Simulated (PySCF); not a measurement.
Run report: C2H8OSi2, excited-state calculation

System: C2H8OSi2, SMILES [SiH3]O[SiH]1CC1.
Method: TDDFT PBE0/def2-SVPD, vertical, gas phase, core orbitals frozen in the response (PySCF 2.14.0).

The geometry comes from this level: GFN2-xTB.

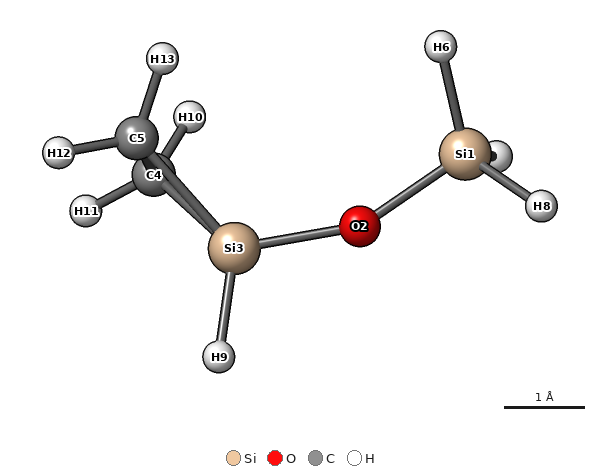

*The structure (ball-and-stick view, seen at a tilt; atoms are numbered from 1 in the order of the input).*

Key numbers:

| quantity | value |
| --- | --- |
| outcome | converged |
| total energy | −734.546470 hartree |
| HOMO | −6.61 eV |
| LUMO | −0.01 eV |
| dipole moment | 0.33 D |
| mean polarisability | 76.91 a.u. |
| lowest singlet excitation | 5.50 eV |
| hardware | 1 CPU thread, shared host |
| wall time | 14 s |
| peak memory | 0.73 GiB |

Input file:
```
{"job": {"kind": "uv", "xc": "PBE0", "basis": "def2-SVPD", "nstates": 6, "ntriplets": 2}, "charge": 0, "multiplicity": 1}
Si     2.370109     0.655278    -0.054610
O      1.254268    -0.520077    -0.162097
Si    -0.268396    -1.062357    -0.292218
C     -1.616485     0.019411    -1.020212
C     -1.681017    -0.138386     0.525231
H      1.898915     1.665650     0.890923
H      2.542341     1.220095    -1.392151
H      3.555019    -0.048486     0.424301
H     -0.161386    -2.495213    -0.432942
H     -1.400947     1.017976    -1.377296
H     -2.445540    -0.414567    -1.561444
H     -2.549039    -0.664416     0.897155
H     -1.502231     0.765576     1.092640
```

The first line tells a small driver script what to run in PySCF; the rest is the geometry in Å.

Run as:
```bash
OMP_NUM_THREADS=1 python <driver script> task.json out
```

Output:
```
coarse grid: 11472 points
cycle   1  E = -734.3317592236  dE =  4.604e-01  |g| = 7.489e-01  |ddm| = 4.582e+00
cycle   2  E = -734.1592317796  dE =  1.725e-01  |g| = 1.187e+00  |ddm| = 2.026e+00
cycle   3  E = -734.4444270923  dE = -2.852e-01  |g| = 1.041e-01  |ddm| = 1.195e+00
cycle   4  E = -734.4462714393  dE = -1.844e-03  |g| = 5.483e-02  |ddm| = 2.054e-01
cycle   5  E = -734.4470963082  dE = -8.249e-04  |g| = 6.183e-03  |ddm| = 7.473e-02
cycle   6  E = -734.4471067799  dE = -1.047e-05  |g| = 8.997e-04  |ddm| = 1.466e-02
cycle   7  E = -734.4471070302  dE = -2.502e-07  |g| = 2.222e-04  |ddm| = 2.474e-03
final grid: 100456 points
cycle   8  E = -734.5464544008  dE = -1.232e-05  |g| = 8.280e-03  |ddm| = 7.519e-02
cycle   9  E = -734.5464288164  dE =  2.558e-05  |g| = 1.353e-02  |ddm| = 2.160e-02
cycle  10  E = -734.5464697792  dE = -4.096e-05  |g| = 6.960e-04  |ddm| = 1.366e-02
cycle  11  E = -734.5464698827  dE = -1.035e-07  |g| = 1.781e-04  |ddm| = 9.622e-04
cycle  12  E = -734.5464698912  dE = -8.499e-09  |g| = 3.761e-05  |ddm| = 3.170e-04
cycle  13  E = -734.5464698917  dE = -4.618e-10  |g| = 1.045e-05  |ddm| = 9.916e-05
```

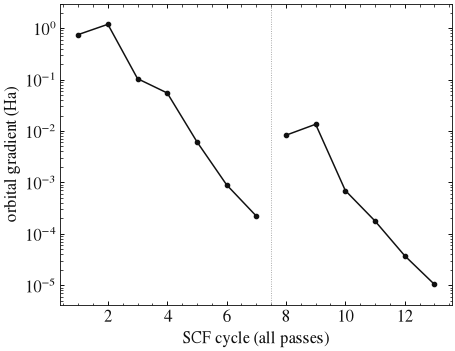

*Convergence of the self-consistent field: orbital gradient against the SCF cycle. The dotted line marks the change from a coarse to the final integration grid.*

The first 7 cycles use a coarse grid, the final grid takes over at cycle 8, and the field converges after 13 cycles in all.

```
converged SCF energy = -734.5464698917

Static polarisability (au): isotropic 76.907, principal 69.178 73.210 88.333

Singlet excitations
state   eV       nm        f      main configurations
  1   5.5019    225.3   0.00109   H->L 0.97
  2   6.1572    201.4   0.00141   H->L+1 0.59, H->L+3 0.35
  3   6.5027    190.7   0.15094   H->L+2 0.94
  4   6.5668    188.8   0.00716   H->L+3 0.49, H->L+1 0.28, H->L+4 0.21
  5   6.8590    180.8   0.00699   H->L+4 0.64, H->L+3 0.10, H->L+1 0.09
  6   6.9135    179.3   0.00198   H->L+5 0.85

Triplet excitations (Tamm-Dancoff, eV): 5.2459 5.3893
```

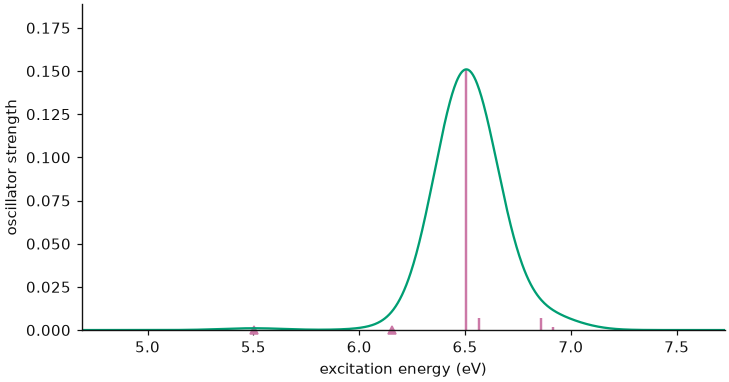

*Computed excitations as sticks (degenerate states added up, dark ones marked on the axis), with a Gaussian envelope of 0.35 eV full width at half maximum, scaled to the tallest.*

Of the 6 states the lowest lies at 5.50 eV (f = 0.001); the strongest line is at 6.50 eV, or 191 nm (f = 0.151).

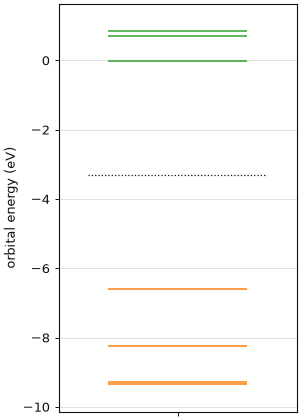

*Orbital energies near the frontier; the dotted line parts filled from empty levels, and levels within 0.02 eV of each other stand side by side.*

Highest filled −6.61 eV, lowest empty −0.01 eV, 6.60 eV apart.

Hardware used: one thread of Arm Neoverse V2. The machine was shared with other jobs.
